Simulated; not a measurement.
**Molecular dynamics of CH5ClZn (part 1 of 4)**

- system: CH5ClZn
- method: UKS PBE0/def2-SVP

It belongs to a series of runs on one base structure; here: dynamics from the highest image of the converged band. Figures and captions count atoms from 1; the log counts them from 0 in places.

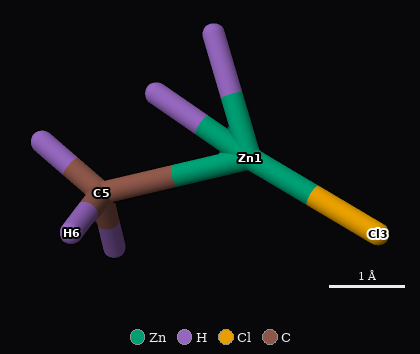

*The structure as given in the input (stick view, seen at a tilt; atoms are numbered from 1 in the order of the input). Sticks mark near contacts.*

### The input
```yaml
crystal:
  periodic: [false, false, false]
  atoms:
    - { symbol: Zn, position_ang: [-0.636346, -0.656204, -0.76901] }
    - { symbol: H, position_ang: [0.349991, -1.849031, 0.078502] }
    - { symbol: Cl, position_ang: [-2.098085, -0.620861, -2.294977] }
    - { symbol: H, position_ang: [0.485945, -0.786114, 0.38729] }
    - { symbol: C, position_ang: [0.377337, 0.729245, 0.508981] }
    - { symbol: H, position_ang: [-0.4605, 1.238752, 1.0137] }
    - { symbol: H, position_ang: [0.847408, 1.419362, -0.21164] }
    - { symbol: H, position_ang: [1.13425, 0.524851, 1.287156] }
magnetization:
  spin_polarized: true
basis:
  gaussian: { orbitals: def2-SVP }
hamiltonian:
  xc: pbe0
md:
  timestep: 0.5
  n_steps: 200
  ensemble: nve
  temperature: 300.0
  initial_velocities: maxwell_boltzmann
  seed: 4721
```

Machine: 2 threads of AMD EPYC (Zen 5), 16 GiB of memory available, shared host.

Launch command:
```bash
dft run input.yaml --threads 2 --pin off --max-ram 3072MiB --backend cpu --events-out ev --progress --plain --runs-dir out
```

### What the program printed
```
Engine: dft, x86_64-unknown-linux-gnu
Functional definition: PBE0
  parameter a = 0.25
  parameter kappa = 0.804
  parameter beta = 0.06672455060314922
  exchange = (1 - a)*pbe_x(kappa = kappa, mu = beta*pi^2/3) + a*exact_x
  correlation = pbe_c(beta = beta)
926 factors; integrals over basis functions are off by at most 3.1e-4 eV
mean field evaluation 1: about -62029.7998 eV, gradient 3.8e1 eV
mean field evaluation 2: about -62025.0819 eV, gradient 4.9e1 eV
mean field evaluation 4: about -62035.8454 eV, gradient 1.5e0 eV
mean field evaluation 8: about -62035.9265 eV, gradient 4.3e-2 eV
mean field -62035.92649973 eV, -2279.7782494038 hartree, gradient 5.2e-5 eV, S^2 0.000000; 0 other end points of the search recorded, 0 dependent functions left out
the calculation of the forces begins
reference -62035.92653129 eV, -2279.7782505637 hartree; 29, 29 occupied and 59, 59 virtual orbitals, 926 factors
md step     0: t =     0.00 fs  T =   300.0 K  F+E_penalty+E_count = -62035.92649973 eV  E_kin = 0.232668 eV  conserved = -62035.69383173 eV  (27 SCF iters)
these checks for a lower state are left out or cut short: starts, cluster_reference, orbital_swaps, neighbouring_geometries, increment
926 factors; integrals over basis functions are off by at most 3.0e-4 eV
mean field evaluation 16: about -62035.8443 eV, gradient 5.9e-1 eV
mean field -62035.92060988 eV, -2279.7780329559 hartree, gradient 2.2e-5 eV, S^2 0.000000; 0 other end points of the search recorded, 0 dependent functions left out
the calculation of the forces begins
reference -62035.92064143 eV, -2279.7780341154 hartree; 29, 29 occupied and 59, 59 virtual orbitals, 926 factors
md step     1: t =     0.50 fs  T =   292.6 K  F+E_penalty+E_count = -62035.92060988 eV  E_kin = 0.226936 eV  conserved = -62035.69367361 eV  (26 SCF iters)
[... from here on the SCF iterations and repeated set-up lines of each step are left out, up to the last step ...]
md step     2: t =     1.00 fs  T =   273.0 K  F+E_penalty+E_count = -62035.90509932 eV  E_kin = 0.211716 eV  conserved = -62035.69338294 eV  (26 SCF iters)
md step     3: t =     1.50 fs  T =   246.7 K  F+E_penalty+E_count = -62035.88437007 eV  E_kin = 0.191318 eV  conserved = -62035.69305242 eV  (26 SCF iters)
md step     4: t =     2.00 fs  T =   220.2 K  F+E_penalty+E_count = -62035.86354995 eV  E_kin = 0.170792 eV  conserved = -62035.69275792 eV  (26 SCF iters)
md step     5: t =     2.50 fs  T =   199.5 K  F+E_penalty+E_count = -62035.84727334 eV  E_kin = 0.154725 eV  conserved = -62035.69254854 eV  (26 SCF iters)
md step     6: t =     3.00 fs  T =   188.8 K  F+E_penalty+E_count = -62035.83886278 eV  E_kin = 0.146413 eV  conserved = -62035.69244929 eV  (26 SCF iters)
md step     7: t =     3.50 fs  T =   190.1 K  F+E_penalty+E_count = -62035.83990067 eV  E_kin = 0.147436 eV  conserved = -62035.69246506 eV  (26 SCF iters)
md step     8: t =     4.00 fs  T =   203.2 K  F+E_penalty+E_count = -62035.85014194 eV  E_kin = 0.157559 eV  conserved = -62035.69258279 eV  (27 SCF iters)
md step     9: t =     4.50 fs  T =   225.6 K  F+E_penalty+E_count = -62035.86774125 eV  E_kin = 0.174971 eV  conserved = -62035.69277012 eV  (27 SCF iters)
md step    10: t =     5.00 fs  T =   253.8 K  F+E_penalty+E_count = -62035.88981041 eV  E_kin = 0.196838 eV  conserved = -62035.69297219 eV  (32 SCF iters)
md step    11: t =     5.50 fs  T =   284.0 K  F+E_penalty+E_count = -62035.91333651 eV  E_kin = 0.220224 eV  conserved = -62035.69311280 eV  (32 SCF iters)
md step    12: t =     6.00 fs  T =   313.7 K  F+E_penalty+E_count = -62035.93642103 eV  E_kin = 0.243314 eV  conserved = -62035.69310719 eV  (32 SCF iters)
md step    13: t =     6.50 fs  T =   343.9 K  F+E_penalty+E_count = -62035.95960134 eV  E_kin = 0.266703 eV  conserved = -62035.69289821 eV  (31 SCF iters)
md step    14: t =     7.00 fs  T =   379.3 K  F+E_penalty+E_count = -62035.98668537 eV  E_kin = 0.294172 eV  conserved = -62035.69251371 eV  (31 SCF iters)
md step    15: t =     7.50 fs  T =   428.3 K  F+E_penalty+E_count = -62036.02425601 eV  E_kin = 0.332140 eV  conserved = -62035.69211563 eV  (31 SCF iters)
md step    16: t =     8.00 fs  T =   499.2 K  F+E_penalty+E_count = -62036.07917619 eV  E_kin = 0.387185 eV  conserved = -62035.69199103 eV  (31 SCF iters)
md step    17: t =     8.50 fs  T =   595.6 K  F+E_penalty+E_count = -62036.15433754 eV  E_kin = 0.461889 eV  conserved = -62035.69244847 eV  (31 SCF iters)
md step    18: t =     9.00 fs  T =   709.9 K  F+E_penalty+E_count = -62036.24425765 eV  E_kin = 0.550607 eV  conserved = -62035.69365025 eV  (28 SCF iters)
md step    19: t =     9.50 fs  T =   822.1 K  F+E_penalty+E_count = -62036.33303053 eV  E_kin = 0.637583 eV  conserved = -62035.69544791 eV  (31 SCF iters)
md step    20: t =    10.00 fs  T =   902.4 K  F+E_penalty+E_count = -62036.39708476 eV  E_kin = 0.699838 eV  conserved = -62035.69724705 eV  (31 SCF iters)
md step    21: t =    10.50 fs  T =   924.0 K  F+E_penalty+E_count = -62036.41458835 eV  E_kin = 0.716608 eV  conserved = -62035.69798024 eV  (31 SCF iters)
md step    22: t =    11.00 fs  T =   882.7 K  F+E_penalty+E_count = -62036.38117280 eV  E_kin = 0.684611 eV  conserved = -62035.69656153 eV  (31 SCF iters)
md step    23: t =    11.50 fs  T =   813.8 K  F+E_penalty+E_count = -62036.32427936 eV  E_kin = 0.631131 eV  conserved = -62035.69314879 eV  (31 SCF iters)
md step    24: t =    12.00 fs  T =   783.9 K  F+E_penalty+E_count = -62036.29810880 eV  E_kin = 0.607998 eV  conserved = -62035.69011108 eV  (32 SCF iters)
md step    25: t =    12.50 fs  T =   848.5 K  F+E_penalty+E_count = -62036.34828665 eV  E_kin = 0.658054 eV  conserved = -62035.69023265 eV  (31 SCF iters)
md step    26: t =    13.00 fs  T =  1005.3 K  F+E_penalty+E_count = -62036.47303904 eV  E_kin = 0.779684 eV  conserved = -62035.69335526 eV  (31 SCF iters)
md step    27: t =    13.50 fs  T =  1197.4 K  F+E_penalty+E_count = -62036.62534439 eV  E_kin = 0.928687 eV  conserved = -62035.69665786 eV  (32 SCF iters)
md step    28: t =    14.00 fs  T =  1359.5 K  F+E_penalty+E_count = -62036.75246149 eV  E_kin = 1.054385 eV  conserved = -62035.69807609 eV  (32 SCF iters)
md step    29: t =    14.50 fs  T =  1456.5 K  F+E_penalty+E_count = -62036.82730741 eV  E_kin = 1.129632 eV  conserved = -62035.69767540 eV  (32 SCF iters)
md step    30: t =    15.00 fs  T =  1487.8 K  F+E_penalty+E_count = -62036.85034374 eV  E_kin = 1.153867 eV  conserved = -62035.69647644 eV  (32 SCF iters)
md step    31: t =    15.50 fs  T =  1470.8 K  F+E_penalty+E_count = -62036.83595134 eV  E_kin = 1.140659 eV  conserved = -62035.69529222 eV  (32 SCF iters)
md step    32: t =    16.00 fs  T =  1425.9 K  F+E_penalty+E_count = -62036.80027033 eV  E_kin = 1.105842 eV  conserved = -62035.69442875 eV  (32 SCF iters)
md step    33: t =    16.50 fs  T =  1369.5 K  F+E_penalty+E_count = -62036.75597345 eV  E_kin = 1.062129 eV  conserved = -62035.69384427 eV  (32 SCF iters)
md step    34: t =    17.00 fs  T =  1313.8 K  F+E_penalty+E_count = -62036.71230931 eV  E_kin = 1.018953 eV  conserved = -62035.69335681 eV  (32 SCF iters)
md step    35: t =    17.50 fs  T =  1269.5 K  F+E_penalty+E_count = -62036.67741347 eV  E_kin = 0.984607 eV  conserved = -62035.69280665 eV  (32 SCF iters)
md step    36: t =    18.00 fs  T =  1248.3 K  F+E_penalty+E_count = -62036.66035575 eV  E_kin = 0.968169 eV  conserved = -62035.69218634 eV  (28 SCF iters)
md step    37: t =    18.50 fs  T =  1262.6 K  F+E_penalty+E_count = -62036.67095819 eV  E_kin = 0.979257 eV  conserved = -62035.69170105 eV  (31 SCF iters)
md step    38: t =    19.00 fs  T =  1321.5 K  F+E_penalty+E_count = -62036.71657675 eV  E_kin = 1.024894 eV  conserved = -62035.69168228 eV  (30 SCF iters)
md step    39: t =    19.50 fs  T =  1424.6 K  F+E_penalty+E_count = -62036.79720721 eV  E_kin = 1.104837 eV  conserved = -62035.69237000 eV  (30 SCF iters)
md step    40: t =    20.00 fs  T =  1558.1 K  F+E_penalty+E_count = -62036.90209916 eV  E_kin = 1.208367 eV  conserved = -62035.69373216 eV  (30 SCF iters)
md step    41: t =    20.50 fs  T =  1695.5 K  F+E_penalty+E_count = -62037.01043591 eV  E_kin = 1.314952 eV  conserved = -62035.69548347 eV  (31 SCF iters)
md step    42: t =    21.00 fs  T =  1803.5 K  F+E_penalty+E_count = -62037.09591426 eV  E_kin = 1.398707 eV  conserved = -62035.69720714 eV  (31 SCF iters)
md step    43: t =    21.50 fs  T =  1850.5 K  F+E_penalty+E_count = -62037.13353527 eV  E_kin = 1.435155 eV  conserved = -62035.69838050 eV  (31 SCF iters)
md step    44: t =    22.00 fs  T =  1817.7 K  F+E_penalty+E_count = -62037.10804817 eV  E_kin = 1.409727 eV  conserved = -62035.69832084 eV  (32 SCF iters)
md step    45: t =    22.50 fs  T =  1711.9 K  F+E_penalty+E_count = -62037.02412996 eV  E_kin = 1.327692 eV  conserved = -62035.69643820 eV  (31 SCF iters)
md step    46: t =    23.00 fs  T =  1574.0 K  F+E_penalty+E_count = -62036.91383637 eV  E_kin = 1.220762 eV  conserved = -62035.69307475 eV  (32 SCF iters)
md step    47: t =    23.50 fs  T =  1469.1 K  F+E_penalty+E_count = -62036.82952214 eV  E_kin = 1.139388 eV  conserved = -62035.69013434 eV  (31 SCF iters)
md step    48: t =    24.00 fs  T =  1451.2 K  F+E_penalty+E_count = -62036.81533789 eV  E_kin = 1.125514 eV  conserved = -62035.68982433 eV  (33 SCF iters)
md step    49: t =    24.50 fs  T =  1526.5 K  F+E_penalty+E_count = -62036.87616027 eV  E_kin = 1.183925 eV  conserved = -62035.69223530 eV  (33 SCF iters)
md step    50: t =    25.00 fs  T =  1651.7 K  F+E_penalty+E_count = -62036.97622833 eV  E_kin = 1.280954 eV  conserved = -62035.69527463 eV  (33 SCF iters)
md step    51: t =    25.50 fs  T =  1768.1 K  F+E_penalty+E_count = -62037.06835324 eV  E_kin = 1.371282 eV  conserved = -62035.69707159 eV  (33 SCF iters)
md step    52: t =    26.00 fs  T =  1836.7 K  F+E_penalty+E_count = -62037.12178834 eV  E_kin = 1.424478 eV  conserved = -62035.69731018 eV  (34 SCF iters)
md step    53: t =    26.50 fs  T =  1846.8 K  F+E_penalty+E_count = -62037.12892300 eV  E_kin = 1.432316 eV  conserved = -62035.69660713 eV  (33 SCF iters)
md step    54: t =    27.00 fs  T =  1807.7 K  F+E_penalty+E_count = -62037.09755506 eV  E_kin = 1.401964 eV  conserved = -62035.69559069 eV  (29 SCF iters)
md step    55: t =    27.50 fs  T =  1737.1 K  F+E_penalty+E_count = -62037.04174562 eV  E_kin = 1.347194 eV  conserved = -62035.69455119 eV  (33 SCF iters)
md step    56: t =    28.00 fs  T =  1654.8 K  F+E_penalty+E_count = -62036.97694615 eV  E_kin = 1.283401 eV  conserved = -62035.69354478 eV  (32 SCF iters)
md step    57: t =    28.50 fs  T =  1580.8 K  F+E_penalty+E_count = -62036.91856154 eV  E_kin = 1.225970 eV  conserved = -62035.69259143 eV  (32 SCF iters)
md step    58: t =    29.00 fs  T =  1533.6 K  F+E_penalty+E_count = -62036.88120826 eV  E_kin = 1.189399 eV  conserved = -62035.69180914 eV  (31 SCF iters)
md step    59: t =    29.50 fs  T =  1528.3 K  F+E_penalty+E_count = -62036.87671591 eV  E_kin = 1.185301 eV  conserved = -62035.69141469 eV  (32 SCF iters)
md step    60: t =    30.00 fs  T =  1572.1 K  F+E_penalty+E_count = -62036.91086795 eV  E_kin = 1.219264 eV  conserved = -62035.69160389 eV  (32 SCF iters)
md step    61: t =    30.50 fs  T =  1660.9 K  F+E_penalty+E_count = -62036.98058254 eV  E_kin = 1.288162 eV  conserved = -62035.69242018 eV  (32 SCF iters)
md step    62: t =    31.00 fs  T =  1778.8 K  F+E_penalty+E_count = -62037.07331349 eV  E_kin = 1.379565 eV  conserved = -62035.69374893 eV  (32 SCF iters)
md step    63: t =    31.50 fs  T =  1899.9 K  F+E_penalty+E_count = -62037.16888756 eV  E_kin = 1.473500 eV  conserved = -62035.69538740 eV  (32 SCF iters)
md step    64: t =    32.00 fs  T =  1993.3 K  F+E_penalty+E_count = -62037.24294066 eV  E_kin = 1.545899 eV  conserved = -62035.69704202 eV  (31 SCF iters)
md step    65: t =    32.50 fs  T =  2029.4 K  F+E_penalty+E_count = -62037.27207041 eV  E_kin = 1.573894 eV  conserved = -62035.69817628 eV  (32 SCF iters)
md step    66: t =    33.00 fs  T =  1991.7 K  F+E_penalty+E_count = -62037.24260871 eV  E_kin = 1.544694 eV  conserved = -62035.69791423 eV  (31 SCF iters)
md step    67: t =    33.50 fs  T =  1892.8 K  F+E_penalty+E_count = -62037.16348500 eV  E_kin = 1.467971 eV  conserved = -62035.69551403 eV  (31 SCF iters)
md step    68: t =    34.00 fs  T =  1784.1 K  F+E_penalty+E_count = -62037.07529081 eV  E_kin = 1.383682 eV  conserved = -62035.69160916 eV  (33 SCF iters)
md step    69: t =    34.50 fs  T =  1740.0 K  F+E_penalty+E_count = -62037.03832959 eV  E_kin = 1.349508 eV  conserved = -62035.68882127 eV  (32 SCF iters)
md step    70: t =    35.00 fs  T =  1810.9 K  F+E_penalty+E_count = -62037.09404102 eV  E_kin = 1.404474 eV  conserved = -62035.68956703 eV  (31 SCF iters)
md step    71: t =    35.50 fs  T =  1983.4 K  F+E_penalty+E_count = -62037.23135219 eV  E_kin = 1.538219 eV  conserved = -62035.69313352 eV  (31 SCF iters)
md step    72: t =    36.00 fs  T =  2191.7 K  F+E_penalty+E_count = -62037.39644853 eV  E_kin = 1.699800 eV  conserved = -62035.69664836 eV  (31 SCF iters)
md step    73: t =    36.50 fs  T =  2366.2 K  F+E_penalty+E_count = -62037.53344185 eV  E_kin = 1.835146 eV  conserved = -62035.69829575 eV  (28 SCF iters)
md step    74: t =    37.00 fs  T =  2468.4 K  F+E_penalty+E_count = -62037.61256477 eV  E_kin = 1.914368 eV  conserved = -62035.69819653 eV  (32 SCF iters)
md step    75: t =    37.50 fs  T =  2493.6 K  F+E_penalty+E_count = -62037.63110445 eV  E_kin = 1.933901 eV  conserved = -62035.69720328 eV  (31 SCF iters)
md step    76: t =    38.00 fs  T =  2457.7 K  F+E_penalty+E_count = -62037.60200170 eV  E_kin = 1.906077 eV  conserved = -62035.69592485 eV  (31 SCF iters)
md step    77: t =    38.50 fs  T =  2385.2 K  F+E_penalty+E_count = -62037.54448472 eV  E_kin = 1.849894 eV  conserved = -62035.69459118 eV  (31 SCF iters)
md step    78: t =    39.00 fs  T =  2303.4 K  F+E_penalty+E_count = -62037.47972388 eV  E_kin = 1.786416 eV  conserved = -62035.69330826 eV  (33 SCF iters)
md step    79: t =    39.50 fs  T =  2238.5 K  F+E_penalty+E_count = -62037.42838969 eV  E_kin = 1.736121 eV  conserved = -62035.69226836 eV  (32 SCF iters)
md step    80: t =    40.00 fs  T =  2212.0 K  F+E_penalty+E_count = -62037.40724144 eV  E_kin = 1.715501 eV  conserved = -62035.69174037 eV  (32 SCF iters)
md step    81: t =    40.50 fs  T =  2234.5 K  F+E_penalty+E_count = -62037.42490501 eV  E_kin = 1.733014 eV  conserved = -62035.69189063 eV  (32 SCF iters)
md step    82: t =    41.00 fs  T =  2303.7 K  F+E_penalty+E_count = -62037.47933227 eV  E_kin = 1.786677 eV  conserved = -62035.69265525 eV  (32 SCF iters)
md step    83: t =    41.50 fs  T =  2404.6 K  F+E_penalty+E_count = -62037.55873469 eV  E_kin = 1.864924 eV  conserved = -62035.69381055 eV  (33 SCF iters)
md step    84: t =    42.00 fs  T =  2514.1 K  F+E_penalty+E_count = -62037.64502089 eV  E_kin = 1.949874 eV  conserved = -62035.69514735 eV  (32 SCF iters)
md step    85: t =    42.50 fs  T =  2605.6 K  F+E_penalty+E_count = -62037.71732357 eV  E_kin = 2.020797 eV  conserved = -62035.69652611 eV  (33 SCF iters)
md step    86: t =    43.00 fs  T =  2652.3 K  F+E_penalty+E_count = -62037.75476159 eV  E_kin = 2.057018 eV  conserved = -62035.69774368 eV  (32 SCF iters)
md step    87: t =    43.50 fs  T =  2632.9 K  F+E_penalty+E_count = -62037.74028643 eV  E_kin = 2.041974 eV  conserved = -62035.69831283 eV  (31 SCF iters)
md step    88: t =    44.00 fs  T =  2541.3 K  F+E_penalty+E_count = -62037.66840856 eV  E_kin = 1.970937 eV  conserved = -62035.69747201 eV  (31 SCF iters)
md step    89: t =    44.50 fs  T =  2399.7 K  F+E_penalty+E_count = -62037.55591785 eV  E_kin = 1.861112 eV  conserved = -62035.69480575 eV  (30 SCF iters)
md step    90: t =    45.00 fs  T =  2262.6 K  F+E_penalty+E_count = -62037.44611212 eV  E_kin = 1.754809 eV  conserved = -62035.69130295 eV  (31 SCF iters)
md step    91: t =    45.50 fs  T =  2196.0 K  F+E_penalty+E_count = -62037.39250100 eV  E_kin = 1.703163 eV  conserved = -62035.68933809 eV  (29 SCF iters)
md step    92: t =    46.00 fs  T =  2235.8 K  F+E_penalty+E_count = -62037.42443785 eV  E_kin = 1.733979 eV  conserved = -62035.69045900 eV  (32 SCF iters)
md step    93: t =    46.50 fs  T =  2362.0 K  F+E_penalty+E_count = -62037.52546137 eV  E_kin = 1.831887 eV  conserved = -62035.69357406 eV  (32 SCF iters)
md step    94: t =    47.00 fs  T =  2516.7 K  F+E_penalty+E_count = -62037.64824650 eV  E_kin = 1.951873 eV  conserved = -62035.69637305 eV  (32 SCF iters)
md step    95: t =    47.50 fs  T =  2643.3 K  F+E_penalty+E_count = -62037.74771615 eV  E_kin = 2.050071 eV  conserved = -62035.69764513 eV  (33 SCF iters)
md step    96: t =    48.00 fs  T =  2711.5 K  F+E_penalty+E_count = -62037.80045636 eV  E_kin = 2.102909 eV  conserved = -62035.69754764 eV  (32 SCF iters)
md step    97: t =    48.50 fs  T =  2717.7 K  F+E_penalty+E_count = -62037.80441989 eV  E_kin = 2.107764 eV  conserved = -62035.69665636 eV  (31 SCF iters)
md step    98: t =    49.00 fs  T =  2676.4 K  F+E_penalty+E_count = -62037.77107025 eV  E_kin = 2.075673 eV  conserved = -62035.69539741 eV  (31 SCF iters)
md step    99: t =    49.50 fs  T =  2610.4 K  F+E_penalty+E_count = -62037.71860006 eV  E_kin = 2.024530 eV  conserved = -62035.69406966 eV  (33 SCF iters)
md step   100: t =    50.00 fs  T =  2545.0 K  F+E_penalty+E_count = -62037.66678390 eV  E_kin = 1.973791 eV  conserved = -62035.69299276 eV  (33 SCF iters)
md step   101: t =    50.50 fs  T =  2500.6 K  F+E_penalty+E_count = -62037.63183886 eV  E_kin = 1.939385 eV  conserved = -62035.69245365 eV  (33 SCF iters)
md step   102: t =    51.00 fs  T =  2487.9 K  F+E_penalty+E_count = -62037.62202813 eV  E_kin = 1.929493 eV  conserved = -62035.69253484 eV  (32 SCF iters)
md step   103: t =    51.50 fs  T =  2505.6 K  F+E_penalty+E_count = -62037.63631694 eV  E_kin = 1.943250 eV  conserved = -62035.69306735 eV  (32 SCF iters)
md step   104: t =    52.00 fs  T =  2543.8 K  F+E_penalty+E_count = -62037.66666338 eV  E_kin = 1.972862 eV  conserved = -62035.69380097 eV  (33 SCF iters)
md step   105: t =    52.50 fs  T =  2587.9 K  F+E_penalty+E_count = -62037.70164519 eV  E_kin = 2.007051 eV  conserved = -62035.69459413 eV  (33 SCF iters)
md step   106: t =    53.00 fs  T =  2621.7 K  F+E_penalty+E_count = -62037.72874047 eV  E_kin = 2.033296 eV  conserved = -62035.69544455 eV  (33 SCF iters)
```

Cost: the PBE0/def2-SVP dynamics run behind this (8 atoms in its input) needed 3.7 min of wall time on 2 threads of AMD EPYC 9R45 (Zen 5). The machine was shared with other jobs. The program was a development build.
